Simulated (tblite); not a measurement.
**Run report: C5H11AlS, geometry relaxation (part 3 of 4)**

C5H11AlS, SMILES [AlH3-][S@@+]1C[C@H]2C[C@H]2C1; GFN2-xTB geometry optimisation, gas phase (tblite 0.8.0). 

Geometry of the input (Å):
```
Al 2.9602  -0.5193  -0.2016
S  0.9520  0.4190  -0.1606
C  -0.1898  -0.2951  -1.3178
C  -1.4839  0.1340  -0.7024
C  -2.2885  -0.7846  0.1902
C  -1.3786  0.2570  0.7663
C  -0.0171  -0.0746  1.2685
H  3.8848  0.3043  -1.2261
H  3.6248  -0.2832  1.2443
H  2.9234  -2.0785  -0.5219
H  -0.1156  -1.3989  -1.2179
H  -0.0331  0.0621  -2.3442
H  -2.1247  0.8126  -1.2988
H  -1.9537  -1.8241  0.3720
H  -3.3661  -0.5358  0.3875
H  -1.8147  1.1959  1.2016
H  0.0751  -1.1684  1.4310
H  0.3367  0.5191  2.1184
```

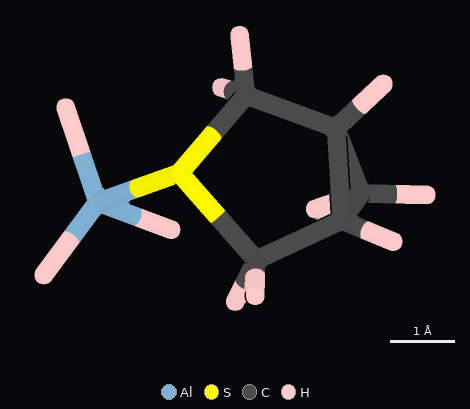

*The geometry at step 76 of the log (stick view, seen at a tilt).*

Trajectory as extended XYZ, continued
```
18
Properties=species:S:1:pos:R:3:forces:R:3 step=60 energy=-561.55587
Al    2.5574   -1.0614   -0.0388   -0.0020   0.0050  -0.0170
S     1.0790    0.8776   -0.2605    0.0010   0.0060  -0.0030
C    -0.1492    0.1912   -1.4395    0.0000  -0.0070  -0.0050
C    -1.4547    0.0609   -0.6916    0.0140  -0.0260  -0.0320
C    -1.6497   -1.1263    0.2045    0.0060   0.0060  -0.0300
C    -1.3078    0.2063    0.7966   -0.0050   0.0020  -0.0190
C     0.1180    0.4295    1.2307    0.0040   0.0100  -0.0100
H     3.4632   -0.7088   -1.2670   -0.0320  -0.0170  -0.0030
H     3.0002   -0.7059    1.4254    0.0080   0.0130   0.0030
H     1.4568   -2.1760   -0.2060    0.0080  -0.0040   0.0120
H     0.2204   -0.7674   -1.8146    0.0060   0.0060   0.0360
H    -0.2193    0.8952   -2.2677   -0.0020  -0.0040   0.0400
H    -2.3150    0.4890   -1.1879   -0.0090  -0.0070   0.0230
H    -0.8780   -1.8824    0.2092   -0.0120   0.0000  -0.0120
H    -2.6482   -1.5124    0.3419    0.0060   0.0040  -0.0190
H    -2.0623    0.7426    1.3541    0.0020   0.0090   0.0190
H     0.5690   -0.4690    1.6711   -0.0030   0.0060   0.0040
H     0.2114    1.2590    1.9285    0.0110   0.0000   0.0130
18
Properties=species:S:1:pos:R:3:forces:R:3 step=63 energy=-561.55682
Al    2.5517   -1.0610   -0.0388    0.0090   0.0120   0.0170
S     1.0792    0.8870   -0.2585   -0.0160  -0.0350  -0.0110
C    -0.1460    0.1932   -1.4381    0.0050   0.0140   0.0220
C    -1.4518    0.0602   -0.6932   -0.0060  -0.0230  -0.0030
C    -1.6466   -1.1252    0.2033   -0.0060  -0.0140  -0.0090
C    -1.3082    0.2089    0.7951    0.0020  -0.0150  -0.0100
C     0.1182    0.4299    1.2292   -0.0030   0.0060   0.0030
H     3.4455   -0.7143   -1.2763   -0.0230  -0.0090  -0.0070
H     3.0000   -0.7003    1.4260    0.0030   0.0120  -0.0280
H     1.4615   -2.1859   -0.1938   -0.0110   0.0060   0.0090
H     0.2282   -0.7640   -1.8113    0.0060   0.0010   0.0230
H    -0.2205    0.8982   -2.2632    0.0130   0.0120  -0.0150
H    -2.3166    0.4810   -1.1869    0.0040   0.0180  -0.0100
H    -0.8751   -1.8813    0.2113   -0.0060   0.0010  -0.0080
H    -2.6457   -1.5120    0.3346    0.0050   0.0010  -0.0050
H    -2.0625    0.7457    1.3535    0.0090  -0.0010   0.0020
H     0.5667   -0.4731    1.6632    0.0080   0.0140   0.0090
H     0.2132    1.2545    1.9322    0.0080   0.0020   0.0220
18
Properties=species:S:1:pos:R:3:forces:R:3 step=65 energy=-561.55722
Al    2.5491   -1.0610   -0.0382   -0.0010  -0.0050   0.0060
S     1.0783    0.8887   -0.2580    0.0050  -0.0170   0.0100
C    -0.1448    0.1952   -1.4371   -0.0120   0.0000  -0.0030
C    -1.4516    0.0589   -0.6949   -0.0090   0.0200   0.0210
C    -1.6456   -1.1261    0.2011    0.0000  -0.0020   0.0080
C    -1.3085    0.2087    0.7938    0.0080  -0.0140   0.0140
C     0.1183    0.4311    1.2297   -0.0130  -0.0030   0.0120
H     3.4372   -0.7177   -1.2805   -0.0200  -0.0050  -0.0070
H     2.9993   -0.6969    1.4239    0.0080   0.0150  -0.0200
H     1.4621   -2.1914   -0.1881   -0.0080   0.0200   0.0100
H     0.2314   -0.7621   -1.8074    0.0060  -0.0040   0.0050
H    -0.2191    0.8999   -2.2627    0.0140   0.0020  -0.0120
H    -2.3176    0.4809   -1.1861    0.0170   0.0120  -0.0190
H    -0.8733   -1.8812    0.2091    0.0000  -0.0050  -0.0050
H    -2.6441   -1.5139    0.3314   -0.0020  -0.0010  -0.0010
H    -2.0624    0.7457    1.3537    0.0160  -0.0170  -0.0170
H     0.5674   -0.4721    1.6638    0.0010   0.0180   0.0000
H     0.2152    1.2548    1.9348   -0.0110  -0.0120  -0.0030
18
Properties=species:S:1:pos:R:3:forces:R:3 step=68 energy=-561.55786
Al    2.5461   -1.0614   -0.0368   -0.0140  -0.0140  -0.0280
S     1.0778    0.8875   -0.2555    0.0180   0.0210   0.0190
C    -0.1442    0.1971   -1.4359    0.0100  -0.0110  -0.0110
C    -1.4517    0.0609   -0.6943    0.0170   0.0080  -0.0050
C    -1.6445   -1.1274    0.1984    0.0020   0.0150   0.0000
C    -1.3081    0.2064    0.7946    0.0020  -0.0030   0.0080
C     0.1174    0.4313    1.2325    0.0070  -0.0100  -0.0030
H     3.4206   -0.7227   -1.2889   -0.0070  -0.0020  -0.0110
H     2.9999   -0.6877    1.4178    0.0240   0.0190   0.0140
H     1.4624   -2.1952   -0.1781   -0.0150   0.0170   0.0150
H     0.2352   -0.7615   -1.8004   -0.0110   0.0020  -0.0140
H    -0.2139    0.9007   -2.2640    0.0050  -0.0230   0.0160
H    -2.3160    0.4842   -1.1878    0.0140   0.0060  -0.0010
H    -0.8709   -1.8818    0.2040   -0.0130   0.0070  -0.0050
H    -2.6430   -1.5169    0.3250    0.0040   0.0020   0.0100
H    -2.0615    0.7444    1.3529   -0.0100  -0.0180   0.0030
H     0.5679   -0.4704    1.6667    0.0030  -0.0070   0.0060
H     0.2177    1.2542    1.9382   -0.0370  -0.0070  -0.0130
18
Properties=species:S:1:pos:R:3:forces:R:3 step=71 energy=-561.55905
Al    2.5341   -1.0658   -0.0376    0.0070   0.0360   0.0120
S     1.0803    0.8939   -0.2481   -0.0130   0.0060  -0.0170
C    -0.1389    0.2011   -1.4330    0.0550   0.0090   0.0450
C    -1.4465    0.0646   -0.6930    0.0140  -0.0340  -0.0350
C    -1.6378   -1.1290    0.1938   -0.0150  -0.0060  -0.0280
C    -1.3066    0.2016    0.7971   -0.0070   0.0260  -0.0420
C     0.1168    0.4323    1.2353    0.0180  -0.0130  -0.0010
H     3.3811   -0.7410   -1.3097    0.0130   0.0000  -0.0260
H     3.0040   -0.6687    1.4087    0.0290   0.0010  -0.0080
H     1.4533   -2.1987   -0.1505   -0.0430  -0.0150   0.0140
H     0.2430   -0.7575   -1.7945   -0.0070  -0.0020  -0.0230
H    -0.2058    0.9045   -2.2604    0.0000  -0.0120  -0.0070
H    -2.3076    0.4880   -1.1921   -0.0010   0.0020   0.0260
H    -0.8625   -1.8816    0.1967   -0.0090   0.0100  -0.0080
H    -2.6350   -1.5242    0.3132   -0.0010   0.0130   0.0250
H    -2.0637    0.7351    1.3529   -0.0220  -0.0030   0.0300
H     0.5711   -0.4668    1.6679    0.0130  -0.0410   0.0280
H     0.2119    1.2535    1.9418   -0.0310   0.0240   0.0150
18
Properties=species:S:1:pos:R:3:forces:R:3 step=73 energy=-561.56055
Al    2.5183   -1.0691   -0.0394    0.0280   0.0650   0.0500
S     1.0832    0.9034   -0.2384   -0.0240  -0.0090  -0.0150
C    -0.1278    0.2071   -1.4270    0.0250  -0.0020   0.0240
C    -1.4391    0.0673   -0.6950   -0.0090  -0.0120  -0.0140
C    -1.6309   -1.1308    0.1844   -0.0140  -0.0230  -0.0210
C    -1.3045    0.1963    0.7966   -0.0030   0.0250  -0.0360
C     0.1171    0.4321    1.2400   -0.0050  -0.0020   0.0170
H     3.3319   -0.7649   -1.3381    0.0170  -0.0010  -0.0260
H     3.0143   -0.6429    1.3946    0.0250  -0.0240  -0.0420
H     1.4375   -2.2038   -0.1130   -0.0420  -0.0190   0.0150
H     0.2528   -0.7519   -1.7876    0.0270  -0.0210  -0.0200
H    -0.1938    0.9062   -2.2570    0.0050   0.0190  -0.0230
H    -2.2975    0.4946   -1.1952   -0.0050  -0.0040   0.0270
H    -0.8545   -1.8809    0.1840    0.0210  -0.0130  -0.0070
H    -2.6250   -1.5323    0.3021   -0.0320   0.0220   0.0180
H    -2.0669    0.7207    1.3550   -0.0010   0.0020   0.0150
H     0.5773   -0.4638    1.6750   -0.0080  -0.0230   0.0170
H     0.1988    1.2541    1.9473   -0.0050   0.0200   0.0200
18
Properties=species:S:1:pos:R:3:forces:R:3 step=76 energy=-561.56217
Al    2.5128   -1.0620   -0.0391    0.0040  -0.0110  -0.0160
S     1.0825    0.9068   -0.2294    0.0020   0.0160   0.0200
C    -0.1179    0.2074   -1.4216   -0.0260  -0.0250  -0.0520
C    -1.4348    0.0693   -0.6989   -0.0040   0.0070   0.0100
C    -1.6325   -1.1314    0.1745    0.0040  -0.0090   0.0260
C    -1.3030    0.1930    0.7927   -0.0060  -0.0210   0.0280
C     0.1159    0.4262    1.2467   -0.0100   0.0180  -0.0020
H     3.2990   -0.7748   -1.3608    0.0080   0.0030  -0.0100
H     3.0340   -0.6202    1.3756    0.0380  -0.0170   0.0030
H     1.4303   -2.2051   -0.0842   -0.0030   0.0260   0.0240
H     0.2626   -0.7540   -1.7783    0.0350  -0.0150  -0.0060
H    -0.1798    0.9005   -2.2581    0.0100   0.0190   0.0060
H    -2.2913    0.5022   -1.1959   -0.0080   0.0090  -0.0050
H    -0.8575   -1.8825    0.1709    0.0140  -0.0250  -0.0010
H    -2.6277   -1.5276    0.2986   -0.0350   0.0070  -0.0120
H    -2.0650    0.7138    1.3553   -0.0140   0.0040  -0.0040
H     0.5772   -0.4692    1.6854   -0.0300   0.0140  -0.0170
H     0.1866    1.2492    1.9552    0.0200  -0.0010   0.0090
18
Properties=species:S:1:pos:R:3:forces:R:3 step=78 energy=-561.56323
Al    2.5129   -1.0547   -0.0395   -0.0130  -0.0520  -0.0520
S     1.0809    0.9095   -0.2220    0.0000   0.0170  -0.0020
C    -0.1126    0.2033   -1.4203    0.0030   0.0030  -0.0090
C    -1.4319    0.0703   -0.7004    0.0010  -0.0210  -0.0030
C    -1.6359   -1.1315    0.1706   -0.0060  -0.0020   0.0220
C    -1.3031    0.1904    0.7917   -0.0210  -0.0130   0.0180
C     0.1131    0.4213    1.2504    0.0060   0.0170  -0.0090
H     3.2747   -0.7775   -1.3789    0.0060   0.0050  -0.0020
H     3.0543   -0.6039    1.3610    0.0460  -0.0090   0.0310
H     1.4309   -2.2028   -0.0608    0.0130   0.0450   0.0250
H     0.2735   -0.7593   -1.7706    0.0100   0.0140   0.0000
H    -0.1691    0.8965   -2.2574    0.0070  -0.0030   0.0050
H    -2.2859    0.5071   -1.1979   -0.0100   0.0140  -0.0120
H    -0.8626   -1.8854    0.1651   -0.0250  -0.0160   0.0070
H    -2.6356   -1.5178    0.2944   -0.0030  -0.0200  -0.0210
H    -2.0636    0.7129    1.3536   -0.0410   0.0090  -0.0010
H     0.5708   -0.4766    1.6857   -0.0040   0.0000  -0.0100
H     0.1803    1.2399    1.9637    0.0310   0.0100   0.0110
18
Properties=species:S:1:pos:R:3:forces:R:3 step=81 energy=-561.56486
Al    2.5152   -1.0498   -0.0453    0.0100   0.0190   0.0240
S     1.0794    0.9151   -0.2114   -0.0060  -0.0010  -0.0130
C    -0.1033    0.1973   -1.4164    0.0200   0.0360   0.0550
C    -1.4274    0.0696   -0.7027   -0.0050   0.0020   0.0000
C    -1.6423   -1.1316    0.1674   -0.0250  -0.0010  -0.0230
C    -1.3065    0.1869    0.7920   -0.0140   0.0280  -0.0200
C     0.1088    0.4164    1.2549   -0.0050  -0.0100   0.0120
H     3.2344   -0.7822   -1.4097    0.0120  -0.0010  -0.0080
H     3.0918   -0.5797    1.3416    0.0250  -0.0300  -0.0260
H     1.4339   -2.1924   -0.0196   -0.0090   0.0060   0.0130
H     0.2912   -0.7660   -1.7589   -0.0200   0.0380   0.0110
H    -0.1529    0.8898   -2.2542   -0.0020  -0.0190  -0.0120
H    -2.2755    0.5167   -1.2034    0.0100  -0.0190   0.0020
H    -0.8751   -1.8920    0.1599   -0.0400  -0.0070   0.0210
H    -2.6476   -1.5062    0.2824    0.0110  -0.0460  -0.0090
H    -2.0684    0.7110    1.3519   -0.0250   0.0020  -0.0240
H     0.5614   -0.4874    1.6812    0.0290  -0.0070   0.0060
H     0.1741    1.2260    1.9788    0.0340   0.0120  -0.0090
18
Properties=species:S:1:pos:R:3:forces:R:3 step=84 energy=-561.56688
Al    2.5218   -1.0426   -0.0490    0.0250   0.0550   0.0330
S     1.0774    0.9197   -0.2023    0.0160   0.0100   0.0450
C    -0.0941    0.1964   -1.4086   -0.0260   0.0000  -0.0200
C    -1.4249    0.0677   -0.7055    0.0110   0.0420   0.0130
C    -1.6534   -1.1314    0.1631    0.0050   0.0090  -0.0130
C    -1.3122    0.1866    0.7901    0.0090  -0.0130   0.0070
C     0.1038    0.4106    1.2609   -0.0120  -0.0150  -0.0050
H     3.2072   -0.7846   -1.4351    0.0000  -0.0100   0.0070
H     3.1378   -0.5682    1.3209    0.0060  -0.0270  -0.0460
H     1.4327   -2.1729    0.0177   -0.0160  -0.0240  -0.0010
H     0.3062   -0.7656   -1.7473   -0.0230  -0.0010   0.0290
H    -0.1387    0.8799   -2.2546   -0.0140   0.0020   0.0150
H    -2.2683    0.5208   -1.2084    0.0130  -0.0190  -0.0130
H    -0.8972   -1.9018    0.1594    0.0100   0.0040   0.0230
H    -2.6606   -1.5023    0.2714   -0.0160  -0.0170  -0.0060
H    -2.0776    0.7116    1.3456    0.0070   0.0050  -0.0320
H     0.5559   -0.4982    1.6791    0.0080   0.0210  -0.0030
H     0.1753    1.2157    1.9911   -0.0030  -0.0230  -0.0350
18
Properties=species:S:1:pos:R:3:forces:R:3 step=86 energy=-561.56773
Al    2.5223   -1.0356   -0.0486    0.0070   0.0000  -0.0240
S     1.0764    0.9247   -0.1950    0.0070   0.0060   0.0160
C    -0.0899    0.1974   -1.4046   -0.0050   0.0010  -0.0170
C    -1.4222    0.0689   -0.7061    0.0040   0.0010  -0.0010
C    -1.6571   -1.1317    0.1593    0.0080   0.0010   0.0080
C    -1.3139    0.1846    0.7891    0.0000  -0.0140   0.0090
C     0.1009    0.4068    1.2632    0.0060  -0.0010  -0.0080
H     3.1905   -0.7899   -1.4468   -0.0080  -0.0030   0.0180
H     3.1603   -0.5633    1.3054    0.0180  -0.0040  -0.0010
H     1.4303   -2.1655    0.0386    0.0000  -0.0070  -0.0040
H     0.3129   -0.7646   -1.7391   -0.0140  -0.0180   0.0250
H    -0.1324    0.8774   -2.2530   -0.0130   0.0160   0.0080
H    -2.2637    0.5205   -1.2120   -0.0040   0.0040  -0.0190
H    -0.9052   -1.9062    0.1600    0.0260   0.0120   0.0120
H    -2.6654   -1.5009    0.2660   -0.0140   0.0000  -0.0140
H    -2.0807    0.7114    1.3397   -0.0020   0.0150  -0.0050
H     0.5545   -0.5021    1.6778    0.0050   0.0030   0.0040
H     0.1738    1.2096    1.9947   -0.0200  -0.0110  -0.0080
18
Properties=species:S:1:pos:R:3:forces:R:3 step=89 energy=-561.56812
Al    2.5222   -1.0320   -0.0508   -0.0050  -0.0160   0.0040
S     1.0762    0.9287   -0.1894   -0.0050  -0.0050  -0.0190
C    -0.0867    0.1975   -1.4020    0.0080   0.0040   0.0150
C    -1.4201    0.0698   -0.7067   -0.0090  -0.0090  -0.0030
C    -1.6585   -1.1317    0.1570   -0.0070  -0.0040   0.0000
C    -1.3153    0.1828    0.7891   -0.0050   0.0140  -0.0090
C     0.0993    0.4035    1.2639   -0.0020   0.0000   0.0080
H     3.1726   -0.7945   -1.4548    0.0070   0.0060  -0.0140
H     3.1750   -0.5559    1.2938    0.0190   0.0010   0.0050
H     1.4335   -2.1636    0.0542   -0.0040  -0.0060  -0.0070
H     0.3157   -0.7672   -1.7293   -0.0010  -0.0020   0.0030
H    -0.1288    0.8770   -2.2504    0.0010   0.0030  -0.0070
H    -2.2590    0.5224   -1.2169   -0.0020  -0.0020   0.0010
H    -0.9070   -1.9068    0.1613    0.0120   0.0150   0.0030
H    -2.6687   -1.4980    0.2590    0.0020  -0.0070  -0.0090
H    -2.0823    0.7126    1.3365    0.0000   0.0080   0.0030
H     0.5537   -0.5058    1.6757    0.0050  -0.0090   0.0090
H     0.1695    1.2029    1.9980   -0.0130   0.0100   0.0150
18
Properties=species:S:1:pos:R:3:forces:R:3 step=91 energy=-561.56826
Al    2.5224   -1.0318   -0.0516   -0.0010  -0.0070   0.0160
S     1.0761    0.9292   -0.1880   -0.0040  -0.0030   0.0010
C    -0.0851    0.1978   -1.4007   -0.0080  -0.0060   0.0010
C    -1.4197    0.0696   -0.7074    0.0000   0.0060   0.0020
C    -1.6596   -1.1317    0.1562   -0.0010   0.0030  -0.0030
C    -1.3162    0.1829    0.7887   -0.0030   0.0050  -0.0020
C     0.0988    0.4023    1.2652   -0.0100   0.0010   0.0040
H     3.1656   -0.7956   -1.4596    0.0070   0.0040  -0.0110
H     3.1821   -0.5525    1.2907    0.0100  -0.0060  -0.0110
H     1.4334   -2.1630    0.0597   -0.0010  -0.0050  -0.0070
H     0.3170   -0.7680   -1.7257    0.0020   0.0030  -0.0040
H    -0.1269    0.8763   -2.2505    0.0060  -0.0080   0.0040
H    -2.2577    0.5231   -1.2185    0.0000  -0.0060   0.0050
H    -0.9071   -1.9060    0.1616    0.0050   0.0110   0.0030
H    -2.6702   -1.4981    0.2552    0.0090  -0.0060  -0.0030
H    -2.0831    0.7134    1.3359    0.0050   0.0040  -0.0020
H     0.5536   -0.5076    1.6765   -0.0060   0.0050   0.0010
H     0.1678    1.2012    2.0006   -0.0090   0.0020   0.0060
```

Time and hardware: the GFN2-xTB geometry optimisation behind this (18 atoms in its input) took 1.4 s of wall time on one thread of Arm Neoverse N1, with a peak memory of 0.18 GiB. The host was shared with other jobs, which can slow a run.
